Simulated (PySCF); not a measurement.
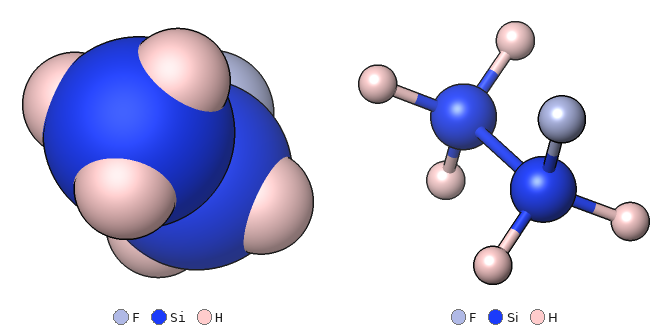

Both panels show the same species.

The geometry was computed by an optimisation with PBE0-D3(BJ)/def2-SVP. No frequency run is at hand to confirm it as a minimum.

Describe the molecule.

The molecule is FH₅Si₂. As SMILES it reads `F[SiH2][SiH3]`. It has no ring. Among its groups: Si–H bond. The point group is Cs. Coordination: 2 Si tetrahedral.

The PBE0-D3(BJ)/def2-SVP geometry optimisation behind this (8 atoms in its input) took 7.5 s of wall time on one thread (processor not recorded).
